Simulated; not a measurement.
Run report: TiH$_{2}$ClOF$_{3}$, geometry relaxation (part 2 of 2)

TiH$_{2}$ClOF$_{3}$; RKS LDA/def2-SVP. The input holds or restrains some coordinates. It belongs to a series of runs on one base structure; here: pulled along the bonds that form and break, towards end B.

Geometry of the input (Å):
```
Ti 0.0000  0.0000  0.0000
Cl 0.0000  0.0000  2.7200
F  1.7257  0.0000  -0.6094
F  -0.8619  1.4933  -0.6094
F  -0.8619  -1.4933  -0.6094
O  -2.1067  0.0000  0.7000
H  -2.6519  -0.6297  0.1286
H  -1.4892  0.0000  1.9123
```

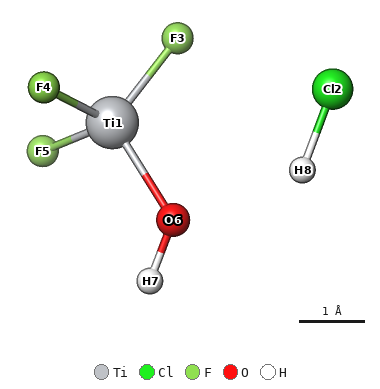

**Figure 1.** The geometry at step 10 of the log (ball-and-stick view, seen at a tilt; atoms are numbered from 1 in the order of the input).

Trajectory as extended XYZ, continued
```
8
Properties=species:S:1:pos:R:3:forces:R:3 step=3 energy=-45696.35807
Ti   -0.1631    0.0040   -0.2791   -1.2916  -0.0166   1.8074
Cl   -0.0974    0.0011    3.0028   -1.1245  -0.0046  -1.5498
F     1.6522   -0.0011   -0.5881   -2.1508  -0.0282   0.5721
F    -0.8214    1.5199   -0.6550    1.3026   1.3733  -1.3310
F    -0.8316   -1.5199   -0.6581    0.9727  -1.2456  -1.4733
O    -2.0516    0.0347    0.4432    1.4468   0.6347   1.6210
H    -2.6520   -0.6572    0.1268    0.1264  -0.7152   0.2326
H    -1.2809   -0.0112    2.2401    0.7184   0.0022   0.1211
8
Properties=species:S:1:pos:R:3:forces:R:3 step=4 energy=-45697.14281
Ti   -0.2701    0.0084   -0.3455   -1.0254   0.2619   1.0859
Cl   -0.1179   -0.0042    3.1616   -0.4435  -0.0183  -0.8466
F     1.5272   -0.0103   -0.5422   -1.4128  -0.0553   0.5762
F    -0.7313    1.5962   -0.8025    0.8616   0.4187  -1.0179
F    -0.7793   -1.5697   -0.8260    0.5085  -0.3425  -1.0383
O    -2.0287    0.0687    0.3830    0.6285  -0.7295   0.7903
H    -2.6130   -0.7112    0.1803    0.6759   0.4120   0.4421
H    -1.2328   -0.0076    2.4240    0.2072   0.0529   0.0083
8
Properties=species:S:1:pos:R:3:forces:R:3 step=5 energy=-45697.77958
Ti   -0.3393    0.0233   -0.3606   -1.0633   0.1700   0.2491
Cl   -0.0991   -0.0107    3.1882   -0.6269  -0.0058  -0.8306
F     1.4377   -0.0243   -0.4192   -0.9474  -0.0447   0.6527
F    -0.6445    1.6175   -0.9718    0.4158  -0.5547  -0.4901
F    -0.7336   -1.5489   -1.0137    0.2912   0.6497  -0.4643
O    -2.0411    0.0588    0.4454    1.2993  -0.4277   0.5451
H    -2.5829   -0.7463    0.2762    0.2193   0.1701   0.2334
H    -1.2430    0.0008    2.4883    0.4120   0.0431   0.1048
8
Properties=species:S:1:pos:R:3:forces:R:3 step=6 energy=-45698.25248
Ti   -0.3561    0.0273   -0.4419   -1.2357  -0.0018   0.7072
Cl   -0.0803   -0.0089    3.1141   -0.8519   0.0033  -0.5301
F     1.3942   -0.0450   -0.2588   -0.8435   0.0064   0.4349
F    -0.6346    1.5942   -1.1225    0.2895  -0.4945  -0.4135
F    -0.7415   -1.4897   -1.2045    0.2153   0.6376  -0.3404
O    -1.9578    0.0331    0.5362    1.4053  -0.3716   0.0501
H    -2.5292   -0.7506    0.3657    0.1898   0.1830   0.1201
H    -1.3405    0.0098    2.6443    0.8313   0.0376  -0.0283
8
Properties=species:S:1:pos:R:3:forces:R:3 step=7 energy=-45698.56046
Ti   -0.3980    0.0330   -0.4583   -1.2081  -0.0649   0.8005
Cl   -0.0298   -0.0127    3.0941   -1.0664   0.0410  -0.4199
F     1.3035   -0.0513   -0.0864   -0.5657   0.0165   0.2872
F    -0.6022    1.5515   -1.2550    0.1205  -0.3572  -0.2138
F    -0.7229   -1.4192   -1.3440    0.1134   0.4566  -0.1906
O    -1.9445   -0.0008    0.5969    1.5578  -0.1393  -0.3318
H    -2.5291   -0.7586    0.3827   -0.0111   0.0611   0.0833
H    -1.3230    0.0284    2.7028    1.0597  -0.0139  -0.0150
8
Properties=species:S:1:pos:R:3:forces:R:3 step=8 energy=-45698.76542
Ti   -0.4283    0.0154   -0.4706   -1.1890  -0.1904   0.8356
Cl    0.0187    0.0525    3.0763   -0.8862   0.0082  -0.2157
F     1.2141   -0.0784    0.0600   -0.2486   0.0041   0.1874
F    -0.5718    1.5084   -1.3215   -0.0006  -0.1510  -0.0690
F    -0.6561   -1.3383   -1.5143    0.0124   0.2502  -0.0571
O    -1.9125   -0.0944    0.6485    1.2665  -0.1194  -0.6653
H    -2.6286   -0.7233    0.4050    0.1561   0.1878   0.0779
H    -1.2815    0.0284    2.7492    0.8895   0.0105  -0.0936
8
Properties=species:S:1:pos:R:3:forces:R:3 step=9 energy=-45698.79646
Ti   -0.4550   -0.0142   -0.4712   -1.0986  -0.2582   0.9513
Cl    0.0908    0.1270    3.0642   -0.9260  -0.0220  -0.1411
F     1.1249   -0.1134    0.2254   -0.3277  -0.0169  -0.1284
F    -0.5697    1.4805   -1.3217   -0.0090  -0.0596   0.0443
F    -0.6128   -1.2768   -1.6355    0.0239   0.1713   0.1175
O    -1.9301   -0.1844    0.6538    2.8567   0.9886  -0.3546
H    -2.6912   -0.6824    0.3890   -1.3638  -0.8335  -0.4273
H    -1.2027    0.0340    2.7288    0.8446   0.0303  -0.0616
8
Properties=species:S:1:pos:R:3:forces:R:3 step=10 energy=-45698.76259 accepted=F
Ti   -0.4689   -0.0583   -0.4593   -1.0547  -0.4853   0.5035
Cl    0.1566    0.3086    3.0566   -1.1646  -0.1472  -0.1666
F     1.0580   -0.2244    0.3379   -0.3792  -0.0500  -0.3714
F    -0.5410    1.4885   -1.2298   -0.0340  -0.1901   0.2439
F    -0.5785   -1.1842   -1.7867    0.0381   0.4116   0.6614
O    -1.9294   -0.3186    0.6690   -0.0326  -0.3927  -1.4862
H    -2.8250   -0.6898    0.3462    1.6276   0.6984   0.5861
H    -1.1178    0.0485    2.6989    0.9994   0.1554   0.0293
8
Properties=species:S:1:pos:R:3:forces:R:3 step=11 energy=-45698.83283
Ti   -0.4507   -0.0224   -0.4680   -1.5650  -0.0428   1.0869
Cl    0.0944    0.2193    3.0519   -0.9833  -0.1122  -0.1611
F     1.1062   -0.1704    0.2294    0.2198  -0.0695   0.0997
F    -0.5461    1.4939   -1.2733   -0.0023   0.1102  -0.0515
F    -0.6196   -1.2422   -1.6577   -0.0161  -0.1602  -0.2009
O    -1.9236   -0.2028    0.6558    1.2553  -0.0278  -0.7941
H    -2.7191   -0.7115    0.3820    0.1973   0.1672   0.0813
H    -1.1875    0.0064    2.7127    0.8942   0.1350  -0.0601
8
Properties=species:S:1:pos:R:3:forces:R:3 step=12 energy=-45698.84955
Ti   -0.4521   -0.0429   -0.4655   -1.4876  -0.1187   1.0500
Cl    0.0918    0.3190    3.0457   -0.9929  -0.1595  -0.2054
F     1.1004   -0.2549    0.2310    0.1303  -0.0828   0.0556
F    -0.5265    1.5146   -1.1941   -0.0027   0.0609  -0.0039
F    -0.6354   -1.1922   -1.7268   -0.0109  -0.0651  -0.0944
O    -1.9163   -0.2695    0.6619    1.2523   0.0352  -0.8434
H    -2.7300   -0.7394    0.3719    0.2174   0.1577   0.0934
H    -1.1778    0.0355    2.7085    0.8942   0.1722  -0.0519
8
Properties=species:S:1:pos:R:3:forces:R:3 step=13 energy=-45698.86144
Ti   -0.4532   -0.0677   -0.4611   -1.3121  -0.2680   0.9132
Cl    0.0813    0.4655    3.0357   -1.1205  -0.3313  -0.3074
F     1.0941   -0.3580    0.2353   -0.1020  -0.0543  -0.0516
F    -0.5032    1.5337   -1.1020   -0.0064  -0.0892   0.0830
F    -0.6552   -1.1311   -1.8059    0.0220   0.1398   0.1852
O    -1.9051   -0.3559    0.6703    1.2991   0.1550  -0.9118
H    -2.7487   -0.7511    0.3569    0.2121   0.1211   0.0989
H    -1.1558    0.0348    2.7034    1.0078   0.3268  -0.0095
8
Properties=species:S:1:pos:R:3:forces:R:3 step=14 energy=-45698.91325
Ti   -0.4523   -0.0976   -0.4553   -1.4012  -0.3989   1.1304
Cl    0.0475    0.6583    2.9949   -0.8507  -0.3781  -0.3475
F     1.0620   -0.5315    0.2308    0.0130  -0.0397  -0.0204
F    -0.4621    1.5619   -0.9198    0.0004  -0.0088   0.0293
F    -0.6766   -1.0147   -1.8959    0.0067   0.0668   0.0672
O    -1.8859   -0.4900    0.6652    1.4574   0.4130  -0.8494
H    -2.7635   -0.8052    0.3701    0.0581   0.0293   0.0243
H    -1.1151    0.0890    2.6427    0.7163   0.3164  -0.0339
8
Properties=species:S:1:pos:R:3:forces:R:3 step=15 energy=-45698.91254
Ti   -0.4439   -0.1293   -0.4550   -1.3355  -0.3735   1.0695
Cl   -0.0120    0.8380    2.9600   -0.9640  -0.6546  -0.4455
F     1.0549   -0.6815    0.1900   -0.1135   0.0448  -0.0792
F    -0.4178    1.5715   -0.7706    0.0041  -0.2560   0.0549
F    -0.7082   -0.9095   -1.9750    0.0386   0.1519   0.2720
O    -1.8553   -0.5920    0.6680    1.3865   0.5001  -0.9244
H    -2.7626   -0.8393    0.3935    0.1473   0.0498   0.0350
H    -1.1011    0.1123    2.6218    0.8366   0.5375   0.0177
8
Properties=species:S:1:pos:R:3:forces:R:3 step=16 energy=-45698.93870
Ti   -0.4321   -0.1615   -0.4358   -1.2595  -0.3393   1.0140
Cl   -0.0652    0.9357    2.9350   -0.6975  -0.5435  -0.4111
F     1.0816   -0.7799    0.1106   -0.1494   0.0457  -0.0295
F    -0.3807    1.5552   -0.6317   -0.0035  -0.2421   0.0170
F    -0.7576   -0.8233   -1.9984    0.0465   0.1164   0.2546
O    -1.8318   -0.6694    0.6789    1.5120   0.5886  -0.8276
H    -2.7429   -0.8731    0.3936   -0.0196   0.0026   0.0039
H    -1.1172    0.1864    2.5804    0.5709   0.3717  -0.0212
8
Properties=species:S:1:pos:R:3:forces:R:3 step=17 energy=-45698.94038
Ti   -0.4220   -0.1615   -0.4478   -1.3132  -0.3985   1.2261
Cl   -0.0894    0.9316    2.9270   -0.7430  -0.5479  -0.3765
F     1.0898   -0.7929    0.0777   -0.0289   0.0106  -0.0040
F    -0.3626    1.5510   -0.6369    0.0023  -0.0748  -0.0025
F    -0.7743   -0.8122   -2.0029    0.0150   0.0391   0.0731
O    -1.8025   -0.6721    0.6892    1.3776   0.5774  -0.8538
H    -2.7209   -0.8689    0.4199    0.0257   0.0067  -0.0023
H    -1.1640    0.1953    2.6066    0.6643   0.3873  -0.0602
```

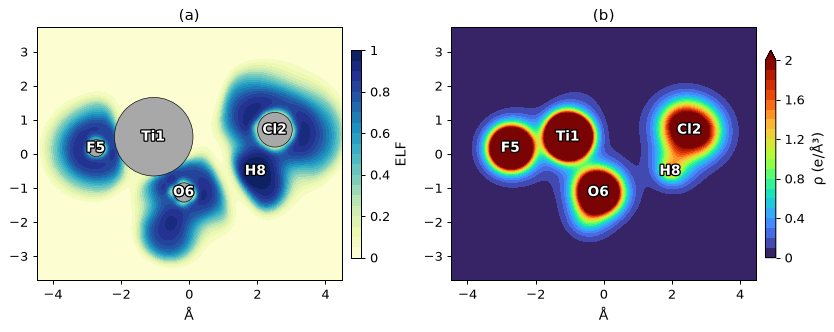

**Figure 2.** (a) ELF; (b) total electron density on the plane of atoms F5, Ti1 and O6. Grey discs, where drawn, cover atomic cores. Atoms in the plane: Ti, Cl, F, O and H. Ti–F (1.72 Å): ρ is about 1.2 e/Å³ halfway; the ELF peaks at about 0.85 in the valence shell of F, 0.5 Å from its nucleus, and drops to about 0.25 between the two atoms.

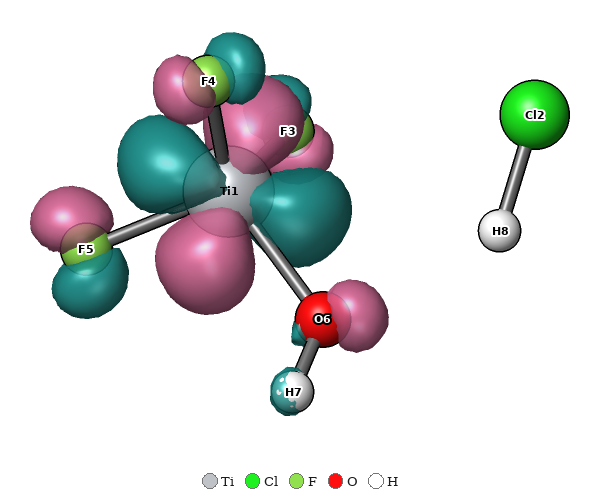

**Figure 3.** The LUMO at ±0.15 Å⁻³ᐟ² (teal and pink are the two phases), seen at a tilt. It lies mainly on Ti1 (75 %) and F5 (10 %). Its energy is −3.77 eV.

The LDA/def2-SVP relaxation behind this (8 atoms in its input) took 20 s of wall time on 4 threads of Arm Neoverse V1, with a peak memory of 0.18 GiB. The command was `dft run input.yaml --threads 4 --pin off --max-ram 5120MiB --backend cpu --events-out ev --progress --plain --runs-dir out`. The host was shared, and the program was a development build.
